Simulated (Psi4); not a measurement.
# [CF3]− (SMILES F[C-](F)F): a first try and a second

Aim: the energy of [CF3]− at FNO-MP3/6-311G (fitted SCF, occ tolerance 1e-05).

The calculation is run with Psi4 1.11.

4 further runs of the same task are left out: 1 that didn't finish, 3 set aside as unsound or not needed.

**1. The system as given**

[CF3]− has 4 atoms, charge -1, and is taken as a singlet. SMILES: `F[C-](F)F`. The coordinates come from a PBE0-D4/def2-TZVPD relaxation.

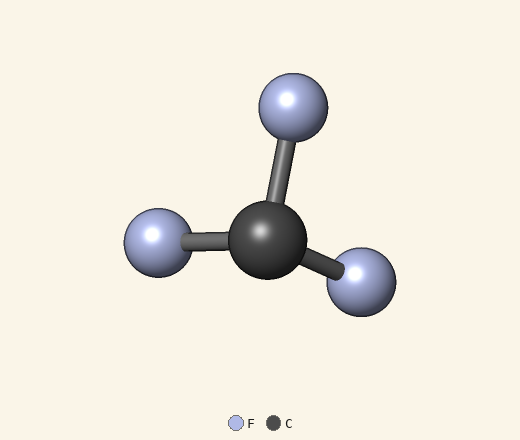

Viewed from a chosen angle; fluorine light blue, carbon dark grey.

**2. First attempt**

File cf3.inp:

```
memory 1600 MB

molecule geom {
  -1 1
  F
  C 1 r2
  F 2 r3 1 a3
  F 2 r4 1 a4 3 d4

  r2 = 1.41985
  r3 = 1.419903
  a3 = 100.02527
  r4 = 1.419646
  a4 = 100.02439
  d4 = -102.16906
  symmetry c1
}

set {
  reference               rhf
  scf_type                disk_df
  freeze_core             true
  occ_tolerance           1e-05
  diis                    false
  scf_initial_accelerator none
  guess                   core
  maxiter                 100
  mp_type                 conv
}

result = energy('fno-mp3/6-311G')
print_variables()
```

Run with:

```sh
$ psi4 -n 1 cf3.inp cf3.out
```

cf3.out:

```text
Psi4 1.11 release

   => Loading Basis Set <=

    Name: 6-311G
    Role: ORBITAL
    Keyword: BASIS

         ---------------------------------------------------------
                                   SCF
                              RHF Reference
                        1 Threads,   1525 MiB Core
         ---------------------------------------------------------

  ==> Geometry <==

    Molecular point group: c1
    Full point group: C1

    Geometry (in Angstrom), charge = -1, multiplicity = 1:

       Center              X                  Y                   Z               Mass
    ------------   -----------------  -----------------  -----------------  -----------------
         F            0.376293816143     0.303867261456    -1.164990570393    18.998403162730
         C            0.376293816143     0.303867261456     0.254859429607    12.000000000000
         F            0.376293816143    -1.094355339915     0.502039700712    18.998403162730
         F           -0.990266860116     0.598555782558     0.501973490209    18.998403162730

  Running in c1 symmetry.

  Rotational constants: A =      0.34193  B =      0.34186  C =      0.18745 [cm^-1]
  Rotational constants: A =  10250.82272  B =  10248.70581  C =   5619.73911 [MHz]
  Nuclear repulsion =  119.483244123578515

[... 73 lines left out ...]
  ==> Iterations <==

                           Total Energy        Delta E     RMS |[F,P]|

   @DF-RHF iter   1:  -291.91763417322329   -2.91918e+02   3.11761e-01
   @DF-RHF iter   2:  -308.51891116617816   -1.66013e+01   1.26666e-01
   @DF-RHF iter   3:  -323.54119739641510   -1.50223e+01   1.32991e-01
[... 6 lines of this table left out ...]
   @DF-RHF iter  10:  -323.33802691965849    5.54843e+00   9.82432e-02
[... 80 lines of further cycles ...]
   @DF-RHF iter  91:  -280.29277650985193   -1.66547e+01   1.76825e-01
   @DF-RHF iter  92:  -263.63809506926333    1.66547e+01   1.87680e-01
   @DF-RHF iter  93:  -280.29277650998984   -1.66547e+01   1.76825e-01
[... 6 lines of this table left out ...]
   @DF-RHF iter 100:  -263.63809506920717    1.66547e+01   1.87680e-01

PsiException: Could not converge SCF iterations in 100 iterations.

  Failed to converge.

psi4.driver.p4util.exceptions.SCFConvergenceError: Could not converge SCF iterations in 100 iterations.

Printing out the relevant lines from the Psithon --> Python processed input file:
    core.set_global_option("DIIS", "false")
    core.set_global_option("SCF_INITIAL_ACCELERATOR", "none")
    core.set_global_option("GUESS", "core")
    core.set_global_option("MAXITER", 100)
    core.set_global_option("MP_TYPE", "conv")
--> result = energy('fno-mp3/6-311G')
    print_variables()

!-------------------------------------------------------!
!                                                       !
!  Could not converge SCF iterations in 100 iterations. !
!                                                       !
!-------------------------------------------------------!

    Psi4 run time: 0:00:00.83
```

Run time: 1.8 s. Hardware: 1 thread of AMD EPYC 7B13 (Zen 3), shared host; peak memory 0.15 GiB.

**3. Diagnosis**

The run stopped without converging.

The log says `Could not converge SCF iterations in 100 iterations.`. The cause is that the convergence aids are set badly. The sound input differs in these keys, not all of which need be the cause: diis at its default in place of no; scf initial accelerator at its default in place of none; starting guess at its default in place of core.

**4. Try two**

File cf3.inp:

```
memory 1600 MB

molecule mol {
  -1 1
  F
  C 1 r2
  F 2 r3 1 a3
  F 2 r4 1 a4 3 d4

  r2 = 1.41985
  r3 = 1.419903
  a3 = 100.02527
  r4 = 1.419646
  a4 = 100.02439
  d4 = -102.16906
  symmetry c1
}

set globals {
  reference     rhf
  scf_type      disk_df
  freeze_core   true
  occ_tolerance 1e-05
  mp_type       conv
}

result = energy('fno-mp3/6-311G')
```

Run with:

```sh
$ psi4 -n 1 cf3.inp cf3.out
```

cf3.out:

```text
[...]
  Running in c1 symmetry.
[...]
  Nuclear repulsion =  119.483244123578515
[...]
  Multiplicity = 1
[...]
  Nalpha       = 17
  Nbeta        = 17
[...]
    Number of basis functions: 52
[...]
   @DF-RHF iter   1:  -336.08200283215263   -9.67886e-01   8.91965e-03 DIIS/ADIIS
[...]
   @DF-RHF iter  11:  -336.15529116859574   -2.04636e-12   2.36944e-09 DIIS
[...]
    Orbital Energies [Eh]
    ---------------------
    Doubly Occupied:
       1A    -26.041337     2A    -26.041266     3A    -26.041240
       4A    -11.168906     5A     -1.420629     6A     -1.328915
       7A     -1.328842     8A     -0.661146     9A     -0.497809
      10A     -0.497799    11A     -0.484211    12A     -0.418412
      13A     -0.418378    14A     -0.367696    15A     -0.367664
      16A     -0.364732    17A     -0.137311
[...]
  @DF-RHF Final Energy:  -336.15529116859574
   => Energetics <=
    Nuclear Repulsion Energy =            119.4832441235785154
    One-Electron Energy =                -716.1044860435813462
    Two-Electron Energy =                 260.4659507514070924
    Total Energy =                       -336.1552911685957383
[...]
 Multipole Moments:
 ------------------------------------------------------------------------------------
     Multipole            Electronic (a.u.)      Nuclear  (a.u.)        Total (a.u.)
 ------------------------------------------------------------------------------------
 L = 1.  Multiply by 2.5417464519 to convert [e a0] to [Debye]
 Dipole X            :         -0.4557620            0.2242157           -0.2315463
 Dipole Y            :         -0.3673966            0.1810602           -0.1863365
 Dipole Z            :         -0.3082590            0.1518587           -0.1564003
 Magnitude           :                                                    0.3358512
[...]
      * MP2 total energy:                   -336.652159935124
[...]
      * MP2 total energy:                   -336.652159935124
[...]
      * MP3 total energy:                   -336.632024014001
[...]
```

It took 2.7 s on 1 thread of AMD EPYC 7B13 (Zen 3), shared host; peak memory 0.24 GiB.

**5. What came out**

At FNO-MP3/6-311G (fitted SCF, occ tolerance 1e-05):

```
                                             quantity          value
                                         total energy  -336.63202 Eh
                  HOMO energy (Hartree–Fock orbitals)       -3.74 eV
                  LUMO energy (Hartree–Fock orbitals)       14.83 eV
HOMO–LUMO gap (to an unbound level, set by the basis)       18.57 eV
          correlation energy (4 core orbitals frozen)     -476.7 mEh
```
